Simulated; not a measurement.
The Hf⁷⁺ ion in the configuration [Kr] 4d10 4f13 5s2 5p3.5 6s0.5 (4f: 7 up, 6 down, 5p: 3 up, 0.5 down, 6s: 0.5 up, 0 down). Method: scalar-relativistic Kohn-Sham, PBE, spin-polarised, spherical densities, finite nucleus; computed with the in-house radial solver.

```
Z 72
configuration [Kr] 4d10 4f13 5s2 5p3.5 6s0.5
relativity scalar-relativistic
functional pbe,pbe
spin polarised
nucleus finite rms 5.347 fm
c 137.035999084
```

Wanted: the radial spin density.

The curve integrates to 4 unpaired electrons, held by 4f (+1), 5p (+2.5) and 6s (+0.5). Its largest value, 3.39 electrons/bohr, lies near r = 1.1 bohr. Regions of the opposite sign are negligible.

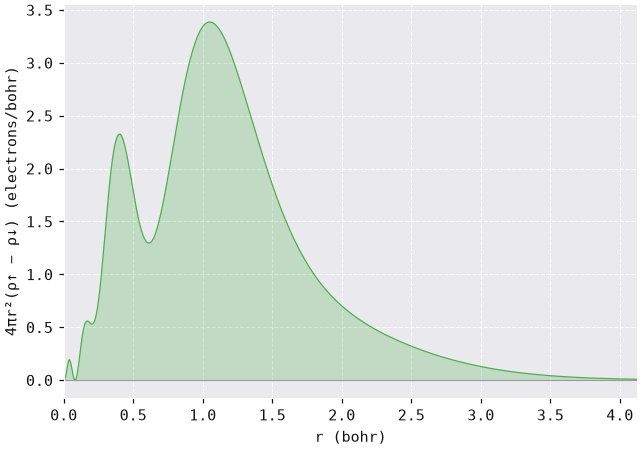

The run behind this took 0.35 s of wall time on one thread (processor not recorded).
